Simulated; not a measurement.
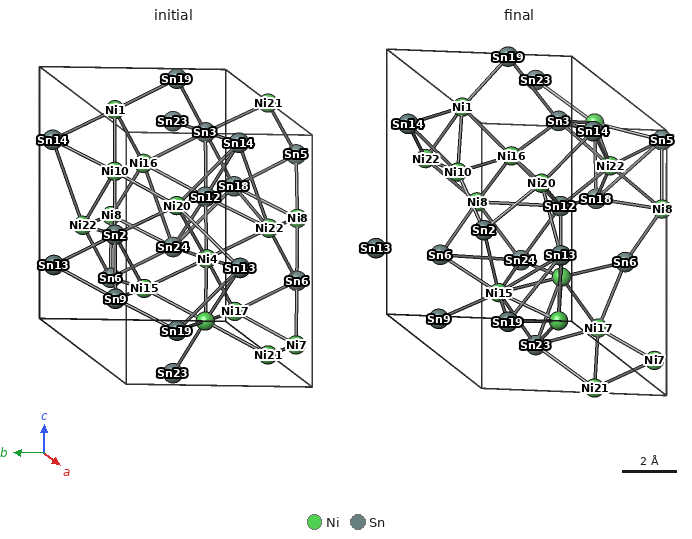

The structure of crystalline NiSn (a generated structure, set up in P1) (coarse preliminary run) before (left) and after (right) a relaxation, at one scale.

A ball-and-stick model of the cell of the calculation, reduced to other axes (origin shifted), seen from a free direction. Lengths and directions refer to the drawn axes.

Case: Ni and Sn exchanged on 6 pairs of sites drawn at random in a supercell of the crystal.

All numbers below come from an electronic-structure code, DFT PBE, scalar-relativistic, plane waves, PAW. Settings: plane-wave cutoff 420 eV; k-point mesh 2 × 2 × 2; occupations gaussian; smearing width 0.1 eV; mesh shifted by (0.5, 0.5, 0.5); no spin polarisation; cell and atoms relaxed; force threshold 0.04 eV/Å; at most 50 steps.

Describe what moved and what it gained.

Answer. The run was cut off at its time limit before the relaxation converged, so the last structure is only a point on the way. The energy falls by 639 meV per atom in 27 accepted moves (28 points after the start). Largest force component: 5 eV/Å at the start, 0.1 eV/Å at the end. Pressure: 14.42 GPa at the start and 0.01 GPa at the end. The line search rejected the trial step at point 26 of the run. The largest move relative to the cell is that of a Ni atom, 2.43 Å along [0 1 3]. Largest moves by element: Ni 2.43 Å, Sn 1.99 Å. The drawn cell changes as follows: a 6.912 → 7.298 Å (+5.6 %), b 6.912 → 6.892 Å (−0.3 %), c 10.187 → 10.561 Å (+3.7 %), α 90.0° → 89.7°, β 90.0° → 93.6°, γ 120.0° → 124.3°; the volume changes by +3.9 %. Near-neighbour distances that change, for instance: Ni–Ni 5.071 → 2.814 Å, Ni–Ni 2.637 → 4.685 Å, Ni–Sn 4.766 → 2.720 Å, Ni–Sn 4.499 → 2.546 Å. New bonds form, among them: Ni–Ni (5.07 → 2.81 Å), Ni–Sn (3.43 → 2.56 Å), Ni–Sn (3.44 → 2.64 Å), Ni–Sn (3.95 → 2.54 Å). Bonds break, among them: Ni–Sn (2.58 → 3.81 Å), Ni–Sn (2.59 → 3.63 Å), Ni–Sn (2.62 → 4.44 Å), Ni–Sn (2.64 → 4.03 Å). Bond angles that change, for instance: Ni–Sn–Ni 178.2° → 96.2°, Ni–Sn–Sn 179.2° → 102.1°, Sn–Sn–Ni 179.6° → 108.0°. The space group stays P1 (No. 1).

Limits of the set-up: an element that often carries a moment was run without spin polarisation.

The PBE cell relaxation behind this (24 atoms in its input) was stopped at its time limit after 12 min of wall time on 4 threads of Arm Neoverse V2, with a peak memory of 2.2 GiB. Command: `dft run input.yaml --threads 4 --pin off --max-ram 9216MiB --backend cpu --events-out ev --progress --plain --runs-dir out`. The host was shared, so the time is rough. The program was a development build.
